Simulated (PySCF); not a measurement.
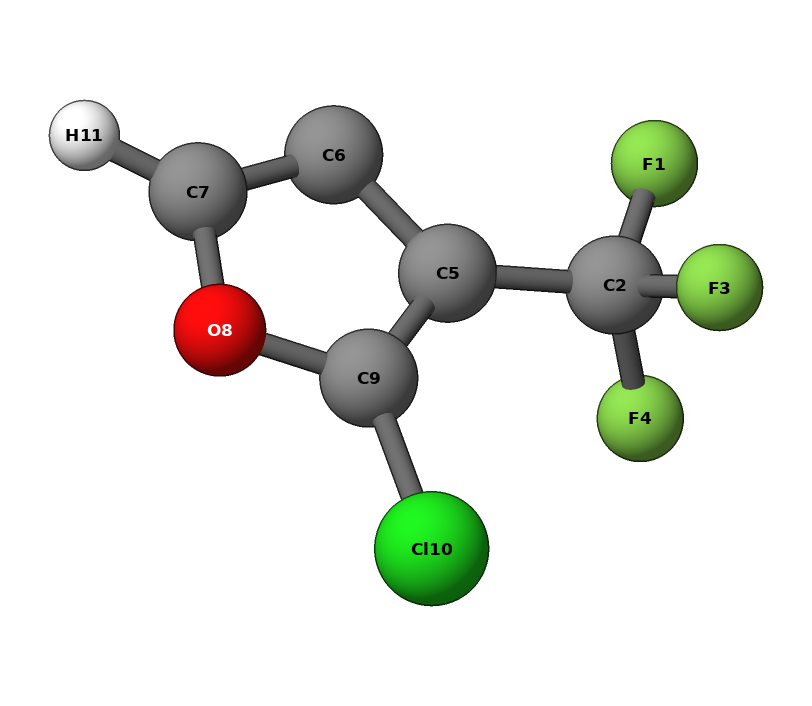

The questions are on Mulliken spin populations. Charge 0, doublet. The computed structure is the end point of a GFN2-xTB optimisation. No frequency run is at hand to confirm it as a minimum. Method: UKS B3LYP, pcH-1 on C Cl F H O, non-relativistic (PySCF 2.14.0).

Q: Which atom carries the largest spin population?

A: C6 (1.03 e).

Q: Which atom has the lowest spin population?

A: C7 (−0.08 e); a negative value comes from spin polarisation.

Give the Mulliken spin populations atom by atom.

```csv
atom,value (e)
F1,0.00
C2,0.01
F3,0.00
F4,0.00
C5,−0.05
C6,1.03
C7,−0.08
O8,0.04
C9,0.04
Cl10,0.02
H11,0.01
```

Mulliken values depend strongly on the basis set.

Cost: the PySCF run behind this (11 atoms in its input) took 95 s of wall time on one thread of Arm Neoverse V1, with a peak memory of 1 GiB. The host was shared with other jobs, which can slow a run.
